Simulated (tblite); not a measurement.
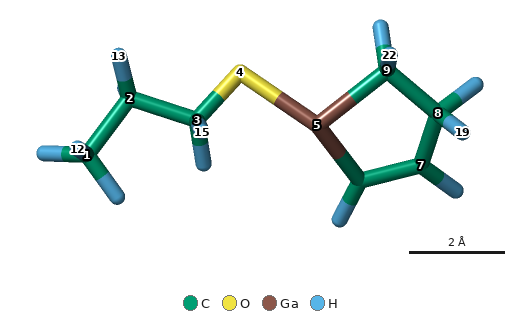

*The input geometry (stick view, seen at a tilt; atoms are numbered from 1 in the order of the input). Sticks mark near contacts.*

Geometry relaxation, with input and output: C$_{7}$H$_{13}$GaO

The run: geometry relaxation of C$_{7}$H$_{13}$GaO, SMILES CCC[O][Ga]1[CH]=CC[CH2]1. Method and program: GFN2-xTB geometry optimisation, gas phase (tblite 0.8.0).

The program's output
```
step      E/eV     max force
  0    -728.12079    4.437
  1    -728.85050    2.386
  2    -729.13263    1.470
  3    -729.33692    1.634
  4    -729.42800    1.582
  5    -729.57592    0.842
  6    -729.64588    0.723
  7    -729.69259    0.524
  8    -729.72756    0.485
  9    -729.76133    0.636
 10    -729.80802    0.563
 11    -729.85363    0.638
 12    -729.89289    0.527
 13    -729.93324    0.500
 14    -729.98011    0.510
 15    -730.03401    0.650
 16    -730.09482    0.594
 17    -730.15554    0.689
 18    -730.20572    0.652
 19    -730.24139    0.489
 20    -730.26563    0.409
 21    -730.28159    0.272
 22    -730.29338    0.247
 23    -730.30285    0.217
 24    -730.31044    0.257
 25    -730.31658    0.208
 26    -730.32170    0.182
 27    -730.32653    0.163
 28    -730.33162    0.240
 29    -730.33679    0.289
 30    -730.34177    0.233
 31    -730.34670    0.179
 32    -730.35173    0.159
 33    -730.35713    0.217
 34    -730.36301    0.232
 35    -730.36869    0.192
 36    -730.37390    0.188
 37    -730.37888    0.149
 38    -730.38425    0.214
 39    -730.39004    0.197
 40    -730.39582    0.167
 41    -730.40043    0.150
 42    -730.40419    0.118
 43    -730.40705    0.133
 44    -730.40942    0.128
 45    -730.41127    0.104
 46    -730.41297    0.102
 47    -730.41460    0.105
 48    -730.41673    0.104
 49    -730.41928    0.112
 50    -730.42215    0.127
 51    -730.42553    0.122
 52    -730.42994    0.135
 53    -730.43528    0.172
 54    -730.44091    0.186
 55    -730.44607    0.166
 56    -730.45120    0.194
 57    -730.45694    0.181
 58    -730.46381    0.140
 59    -730.46835    0.125
 60    -730.47165    0.142
 61    -730.47540    0.142
 62    -730.48018    0.132
 63    -730.48609    0.164
 64    -730.49204    0.193
 65    -730.49643    0.321
 66    -730.50279    0.227
 67    -730.50985    0.203
 68    -730.51759    0.423
 69    -730.52290    0.204
 70    -730.52878    0.148
 71    -730.53392    0.134
 72    -730.53817    0.140
 73    -730.54047    0.166
 74    -730.54322    0.137
 75    -730.54530    0.120
 76    -730.54822    0.100
 77    -730.54966    0.082
 78    -730.55081    0.077
 79    -730.55162    0.074
 80    -730.55264    0.074
 81    -730.55381    0.058
 82    -730.55478    0.059
 83    -730.55567    0.061
 84    -730.55663    0.071
 85    -730.55771    0.073
 86    -730.55871    0.065
 87    -730.55953    0.058
 88    -730.56029    0.048
 89    -730.56114    0.066
 90    -730.56200    0.055
 91    -730.56270    0.051
 92    -730.56332    0.054
 93    -730.56404    0.053
 94    -730.56490    0.077
 95    -730.56572    0.057
 96    -730.56634    0.059
 97    -730.56691    0.055
 98    -730.56764    0.067
 99    -730.56865    0.096
100    -730.56983    0.093
101    -730.57109    0.090
102    -730.57244    0.115
103    -730.57393    0.120
104    -730.57541    0.114
105    -730.57682    0.100
106    -730.57812    0.076
107    -730.57965    0.075
108    -730.58126    0.114
109    -730.58277    0.120
110    -730.58421    0.086
111    -730.58581    0.099
112    -730.58749    0.112
113    -730.58935    0.107
114    -730.59058    0.104
115    -730.59159    0.065
116    -730.59236    0.066
117    -730.59326    0.075
118    -730.59403    0.084
119    -730.59467    0.075
120    -730.59514    0.049
121    -730.59552    0.052
122    -730.59585    0.048
123    -730.59608    0.053
124    -730.59641    0.050
125    -730.59677    0.039
126    -730.59677    0.039
127    -730.59689    0.027
128    -730.59708    0.022
129    -730.59718    0.031
130    -730.59736    0.036
131    -730.59757    0.045
132    -730.59782    0.041
133    -730.59808    0.037
134    -730.59837    0.035
135    -730.59870    0.043
136    -730.59911    0.044
137    -730.59960    0.051
138    -730.60018    0.065
139    -730.60078    0.063
140    -730.60127    0.044
141    -730.60160    0.038
142    -730.60186    0.034
143    -730.60206    0.031
144    -730.60222    0.028
145    -730.60234    0.025
146    -730.60246    0.022
147    -730.60256    0.024
148    -730.60265    0.022
149    -730.60272    0.019
150    -730.60280    0.020
151    -730.60286    0.021
152    -730.60292    0.018
153    -730.60299    0.019
154    -730.60308    0.020
155    -730.60319    0.031
156    -730.60331    0.030
157    -730.60340    0.020
158    -730.60348    0.020
159    -730.60356    0.028
160    -730.60368    0.034
161    -730.60381    0.028
162    -730.60392    0.031
163    -730.60402    0.029
164    -730.60412    0.028
165    -730.60424    0.032
166    -730.60438    0.024
167    -730.60450    0.028
168    -730.60461    0.027
169    -730.60473    0.032
170    -730.60485    0.024
171    -730.60497    0.021
172    -730.60509    0.026
173    -730.60520    0.030
174    -730.60533    0.030
175    -730.60547    0.026
176    -730.60563    0.027
177    -730.60578    0.024
178    -730.60592    0.028
179    -730.60605    0.024
180    -730.60615    0.026
181    -730.60624    0.020
182    -730.60633    0.022
183    -730.60642    0.023
184    -730.60650    0.023
185    -730.60658    0.025
186    -730.60666    0.016
187    -730.60672    0.017
188    -730.60677    0.015
189    -730.60681    0.018
190    -730.60687    0.016
191    -730.60692    0.016
192    -730.60697    0.017
193    -730.60701    0.014
194    -730.60705    0.017
195    -730.60710    0.017
196    -730.60717    0.020
197    -730.60723    0.020
198    -730.60729    0.017
199    -730.60736    0.020
200    -730.60742    0.018
201    -730.60747    0.020
202    -730.60750    0.016
203    -730.60752    0.011
204    -730.60754    0.010
205    -730.60755    0.009
206    -730.60756    0.007
207    -730.60756    0.005
208    -730.60757    0.004
```

Trajectory as extended XYZ (Å, eV, eV/Å), 5 of the 12 frames kept, from step=0 to step=208
```
22
Properties=species:S:1:pos:R:3:forces:R:3 step=0 energy=-728.12079
C     3.8836   -0.6980   -0.0357   -0.2490   0.9490   0.0440
C     2.9229    0.2215    0.7327    0.4030  -0.4060   0.5710
C     1.5873    0.0713    0.0564    0.3650   0.7110  -0.4160
O     0.6197    0.8651    0.6565   -1.7870  -0.4730  -0.8910
Ga   -0.8751    0.2974   -0.5919    3.3740  -0.3930   1.8510
C    -1.9752   -1.2721   -0.2791    0.5910  -3.3070   0.0090
C    -3.2416   -0.9043   -0.2924    0.4700  -2.1390   0.3820
C    -3.4477    0.5101   -0.5254   -4.1260   1.5680  -0.4510
C    -2.3364    1.3904   -0.2150   -0.0360   4.0680  -0.5260
H     4.6482   -1.0644    0.6559   -0.0610  -0.0560  -0.6770
H     3.2414   -1.4818   -0.4617    0.8860  -0.0960   0.1360
H     4.2761   -0.0566   -0.8428    0.2930  -0.8240   0.2380
H     3.2475    1.2797    0.7070   -0.1830  -0.6250   0.2920
H     2.8075   -0.1564    1.7730    0.1030   0.5860  -0.4870
H     1.6808    0.4205   -1.0049    0.3510  -0.4940  -0.0300
H     1.3424   -1.0043    0.0648   -0.2510  -0.1150  -0.0980
H    -1.6610   -2.3217   -0.1006   -0.3710   0.5460  -0.1810
H    -4.0794   -1.6342   -0.1289    0.6660   1.0300  -0.1290
H    -3.7874    0.6672   -1.5784    0.0800  -0.1620   0.3990
H    -4.3354    0.8190    0.1035    0.3830  -0.1610  -0.4790
H    -2.3284    1.8471    0.7823   -0.0250  -0.2170  -0.2250
H    -2.2003    2.2239   -0.9572   -0.8760   0.0100   0.6670
22
Properties=species:S:1:pos:R:3:forces:R:3 step=56 energy=-730.45120
C     4.2395   -0.6260    0.2297    0.0050   0.0150  -0.0150
C     2.9285    0.0631    0.5952    0.1180  -0.0140   0.0860
C     1.8672   -0.0926   -0.4885    0.1930  -0.0220  -0.0090
O     0.6854    0.5913   -0.1366    0.0170  -0.1110  -0.0570
Ga   -1.0003    0.3133    0.1577   -0.1460   0.0460  -0.1000
C    -2.1716   -1.3198    0.0023   -0.0880  -0.0740  -0.0020
C    -3.3698   -0.8467   -0.3082   -0.0750  -0.0820  -0.0380
C    -3.7238    0.6276   -0.4241   -0.0080  -0.0010   0.0840
C    -2.6030    1.5964   -0.0590    0.0660   0.1150  -0.0390
H     4.9972   -0.3931    0.9752   -0.0240  -0.0970   0.0100
H     4.0995   -1.7059    0.1874    0.0530   0.0750   0.0010
H     4.6134   -0.2911   -0.7372   -0.0990   0.0180   0.0280
H     3.0984    1.1264    0.7755   -0.0080   0.0110  -0.0540
H     2.5398   -0.3694    1.5202   -0.0270   0.0170   0.0490
H     2.2343    0.3289   -1.4305    0.0360   0.0600  -0.0540
H     1.6749   -1.1622   -0.6535   -0.0330   0.0270   0.0060
H    -1.9864   -2.3834    0.0531    0.0030   0.0040   0.0200
H    -4.2166   -1.4948   -0.5142    0.0000  -0.0050   0.0060
H    -4.0641    0.7931   -1.4537    0.0940  -0.0260   0.0570
H    -4.5924    0.7973    0.2154   -0.0700  -0.0190   0.0430
H    -2.8201    2.1403    0.8622   -0.0340  -0.0170  -0.0400
H    -2.4402    2.3265   -0.8505    0.0280   0.0790   0.0190
22
Properties=species:S:1:pos:R:3:forces:R:3 step=113 energy=-730.58935
C     4.2177   -0.3469    0.4930    0.0240  -0.0150  -0.0030
C     2.7411    0.0249    0.5138   -0.0150  -0.0260  -0.0450
C     2.0592   -0.2896   -0.8167   -0.0490  -0.0460  -0.0340
O     0.6685   -0.0622   -0.7537    0.0840   0.0140   0.0260
Ga   -0.9910   -0.0090   -0.3346    0.0050  -0.0480  -0.0170
C    -2.4090   -1.4458   -0.1432   -0.0300   0.0320   0.0060
C    -3.5531   -0.7788   -0.1273   -0.0050  -0.0020  -0.0080
C    -3.6791    0.7376   -0.2394    0.0310  -0.0240   0.0070
C    -2.3732    1.5153   -0.1077   -0.0710   0.0540   0.0590
H     4.6608   -0.1775    1.4699    0.0360   0.0480   0.0230
H     4.3435   -1.3975    0.2433   -0.0240  -0.0400  -0.0020
H     4.7632    0.2389   -0.2441   -0.0500   0.0360   0.0190
H     2.6163    1.0871    0.7358    0.0070   0.0050  -0.0040
H     2.2248   -0.5421    1.2943    0.0060  -0.0010   0.0140
H     2.4820    0.3319   -1.6179   -0.0310  -0.0010   0.0560
H     2.2349   -1.3437   -1.0684    0.0130   0.0270  -0.0230
H    -2.3679   -2.5246   -0.0812    0.0030   0.0650  -0.0190
H    -4.5176   -1.2705   -0.0583   -0.0150  -0.0270   0.0130
H    -4.1345    0.9353   -1.2154   -0.0140  -0.0170   0.0100
H    -4.4004    1.0582    0.5186    0.0150  -0.0090  -0.0230
H    -2.2899    1.9535    0.8902    0.0500  -0.0170  -0.0450
H    -2.3065    2.3250   -0.8331    0.0310  -0.0090  -0.0080
22
Properties=species:S:1:pos:R:3:forces:R:3 step=151 energy=-730.60286
C     4.1892   -0.2563    0.5333    0.0020  -0.0010   0.0020
C     2.6813   -0.0428    0.5216    0.0120  -0.0010   0.0080
C     2.0721   -0.3523   -0.8450    0.0170   0.0050   0.0110
O     0.6682   -0.2656   -0.8102    0.0040  -0.0010   0.0000
Ga   -0.9915   -0.0797   -0.4475   -0.0140   0.0020   0.0060
C    -2.4539   -1.4567   -0.2229   -0.0020  -0.0030  -0.0020
C    -3.5671   -0.7520   -0.0979   -0.0020   0.0020   0.0020
C    -3.6437    0.7701   -0.1788    0.0010  -0.0040   0.0030
C    -2.3054    1.5005   -0.1530    0.0000   0.0000  -0.0040
H     4.6002   -0.0149    1.5105   -0.0080   0.0090   0.0020
H     4.4280   -1.2936    0.3089    0.0020   0.0030  -0.0100
H     4.6724    0.3750   -0.2092   -0.0080   0.0040   0.0010
H     2.4418    0.9920    0.7814    0.0030  -0.0080   0.0070
H     2.2049   -0.6916    1.2625    0.0020  -0.0020  -0.0050
H     2.4557    0.3574   -1.5884    0.0020  -0.0110  -0.0140
H     2.3561   -1.3664   -1.1533   -0.0050   0.0040   0.0000
H    -2.4408   -2.5354   -0.1881   -0.0080   0.0000   0.0050
H    -4.5387   -1.2140    0.0470   -0.0020   0.0080  -0.0150
H    -4.1777    0.9954   -1.1076   -0.0010  -0.0010   0.0070
H    -4.2844    1.1052    0.6417    0.0040  -0.0060   0.0040
H    -2.1271    1.9607    0.8204    0.0030   0.0000  -0.0050
H    -2.2501    2.2844   -0.9073   -0.0010   0.0020  -0.0030
22
Properties=species:S:1:pos:R:3:forces:R:3 step=208 energy=-730.60757
C     4.2216   -0.1757    0.5049   -0.0020   0.0020   0.0000
C     2.7020   -0.0966    0.5652   -0.0020   0.0000  -0.0010
C     2.0644   -0.4157   -0.7858   -0.0010   0.0000  -0.0010
O     0.6592   -0.3635   -0.7181    0.0010   0.0000  -0.0010
Ga   -1.0055   -0.1264   -0.4087    0.0040   0.0000  -0.0020
C    -2.5119   -1.4653   -0.2642   -0.0030   0.0000  -0.0010
C    -3.6070   -0.7316   -0.1493   -0.0010   0.0020   0.0030
C    -3.6417    0.7943   -0.1417    0.0000   0.0010   0.0000
C    -2.2881    1.4944   -0.1992   -0.0010  -0.0010   0.0000
H     4.6525    0.0483    1.4776   -0.0020   0.0010   0.0030
H     4.5406   -1.1724    0.2083   -0.0010   0.0010   0.0020
H     4.6127    0.5376   -0.2171    0.0010   0.0000  -0.0020
H     2.3877    0.9059    0.8684   -0.0020  -0.0020  -0.0010
H     2.3165   -0.8046    1.3038    0.0000  -0.0010  -0.0010
H     2.4144    0.3027   -1.5375    0.0020  -0.0010  -0.0010
H     2.3625   -1.4225   -1.1047    0.0000   0.0000   0.0000
H    -2.5329   -2.5442   -0.2734    0.0000   0.0000  -0.0010
H    -4.5969   -1.1674   -0.0573    0.0010   0.0010   0.0010
H    -4.2597    1.0882   -0.9956    0.0010   0.0010   0.0030
H    -4.1897    1.0888    0.7580    0.0010  -0.0020  -0.0010
H    -2.0846    2.0503    0.7166    0.0010  -0.0010  -0.0010
H    -2.2266    2.1948   -1.0321    0.0010  -0.0010   0.0020
```

This output came from the following input.

The input
```
{"job": {"xc": "GFN2-xTB", "basis": "xTB", "kind": "relax"}, "charge": 0, "multiplicity": 1}
C      3.883600    -0.698000    -0.035700
C      2.922900     0.221500     0.732700
C      1.587300     0.071300     0.056400
O      0.619700     0.865100     0.656500
Ga    -0.875100     0.297400    -0.591900
C     -1.975200    -1.272100    -0.279100
C     -3.241600    -0.904300    -0.292400
C     -3.447700     0.510100    -0.525400
C     -2.336400     1.390400    -0.215000
H      4.648200    -1.064400     0.655900
H      3.241400    -1.481800    -0.461700
H      4.276100    -0.056600    -0.842800
H      3.247500     1.279700     0.707000
H      2.807500    -0.156400     1.773000
H      1.680800     0.420500    -1.004900
H      1.342400    -1.004300     0.064800
H     -1.661000    -2.321700    -0.100600
H     -4.079400    -1.634200    -0.128900
H     -3.787400     0.667200    -1.578400
H     -4.335400     0.819000     0.103500
H     -2.328400     1.847100     0.782300
H     -2.200300     2.223900    -0.957200
```

The first line tells a small driver script what to run in tblite; the rest is the geometry in Å.

Launched with:
```bash
OMP_NUM_THREADS=1 python <driver script> task.json out
```

Summary

```csv
quantity,value
outcome,converged
total energy,−730.6076 eV
hardware,"1 CPU thread, shared host"
wall time,1.5 s
peak memory,0.21 GiB
```

Hardware used: one thread of Arm Neoverse V2. The machine was shared with other jobs.
